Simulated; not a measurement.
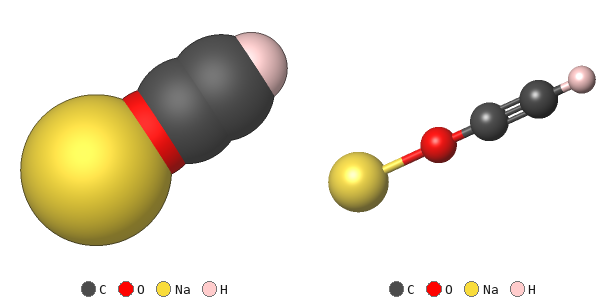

Both panels show the same species.

Describe the molecule.

It has 5 atoms: 2 carbon, 1 hydrogen, 1 sodium and 1 oxygen (C₂HNaO). Its SMILES string is `C#C[O][Na]`. Among its groups: alkyne. The point group is C∞v. All atoms lie on one line. Coordination: 2 C linear; 1 O linear.

The parts below concern this one geometry. Atoms keep their numbers from picture to picture. The computed structure is the end point of a PBE0-D4/def2-TZVP optimisation. No frequency run is at hand to confirm it as a minimum.

### Shape

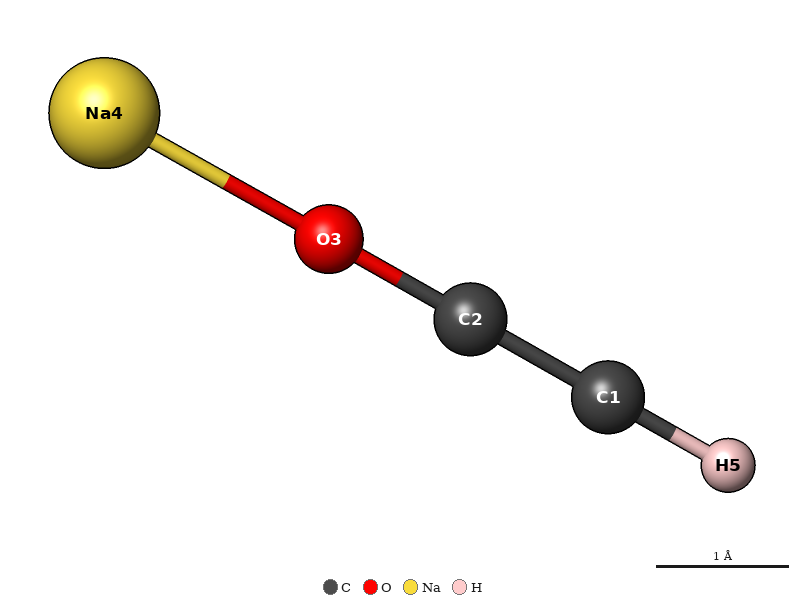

The atoms are numbered. No frequency run is at hand to confirm it as a minimum.

What are the angles C2–C1–H5, C1–C2–O3, C2–O3–Na4?

```json
{"angle": "C2–C1–H5", "degrees": "180.0"}
{"angle": "C1–C2–O3", "degrees": "180.0"}
{"angle": "C2–O3–Na4", "degrees": "179.8"}
```

### Dipole moment

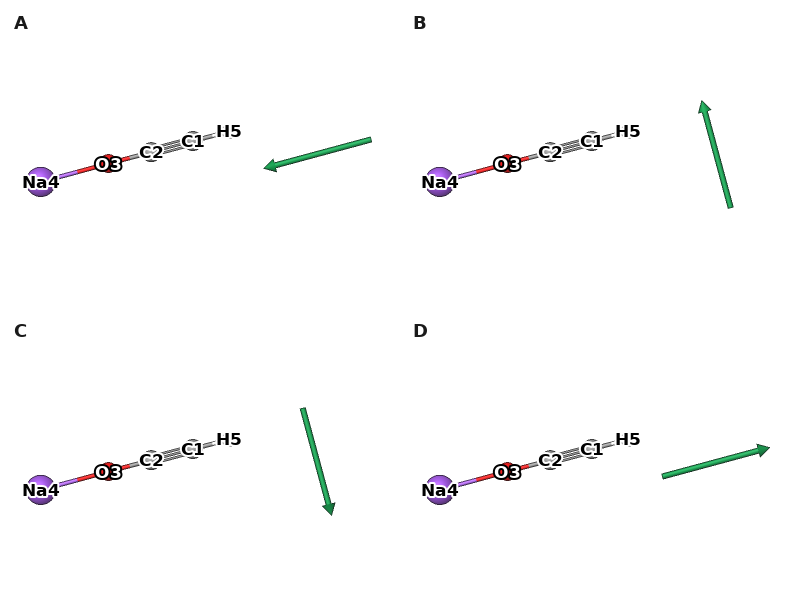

The same molecule four times, each with an arrow. No frequency run is at hand to confirm it as a minimum. Level of theory: RKS PBE0-D4/def2-TZVP.

Which arrow points along the dipole moment, from the negative to the positive end?

A. The dipole moment is 10.97 D; it points from the side of H5 to the side of Na4 (the outermost atoms at the two ends).

### Electronic properties

No frequency run is at hand to confirm it as a minimum. Level of theory: RKS PBE0-D4/def2-TZVPP.

Give the HOMO–LUMO gap at this level.

2.72 eV.

What is the HOMO energy (Kohn–Sham orbital)?

−4.54 eV.

### Charges

The questions are on Mulliken charges. No frequency run is at hand to confirm it as a minimum. Properties computed with RKS PBE0-D4/def2-TZVP.

Which atom carries the highest charge (most positive or least negative)?

Na4 (0.86 e).

And the lowest?

O3 (−0.73 e).

List the Mulliken charges.

```json
{"atom": "C1", "value (e)": "−0.58"}
{"atom": "C2", "value (e)": "0.31"}
{"atom": "O3", "value (e)": "−0.73"}
{"atom": "Na4", "value (e)": "0.86"}
{"atom": "H5", "value (e)": "0.13"}
```

Mulliken values depend strongly on the basis set and can even reverse the polarity of a bond.

Wall times with 5 atoms in the input: PBE0-D4/def2-TZVPP, 1.3 s; PBE0-D4/def2-TZVP relaxation, 20 s. They ran on 2 threads of Arm Neoverse V2. Launch command: `dft run in.yaml --threads 2 --pin off --events-out ev --progress --plain --max-ram 4352MiB`. This isn't a like-for-like benchmark. The hosts were shared, so the times are rough. The program was a development build.
